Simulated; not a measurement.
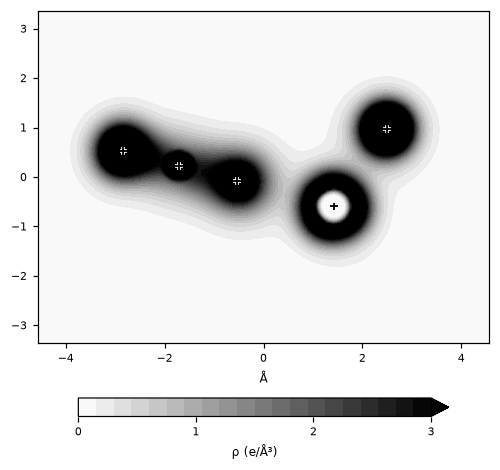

The electron density on a plane through atoms (crosses mark nuclei in the plane).

The calculation used isolated molecule in a Gaussian basis; Kohn-Sham density functional theory, functional PBE0.

Candidates:
A. CF$_{3}$HfNO (SMILES O=C=[N][Hf]([F])([F])[F])
B. CH$_{2}$Cl$_{2}$FSi (SMILES F[Si](Cl)CCl) (doublet)
C. H$_{6}$N$_{3}$Sc (SMILES [NH2][Sc]([NH2])[NH2])

Which candidate gave the map?

Answer. Candidate A: CF$_{3}$HfNO on the plane of atoms F4, Hf5 and N6, which holds C, F, Hf, N and O. C–O (1.16 Å): the density is about 3.6 e/Å³ at the midpoint. C–N (1.21 Å): the density is about 3 e/Å³ at the midpoint.

Cost: 3 timed runs behind this (inputs of 7 to 10 atoms) took 4.2 to 8.1 s of wall time each, on 2 threads of Intel Xeon 6975P-C (Granite Rapids). The hosts were shared, so the times are rough. The program was a development build.
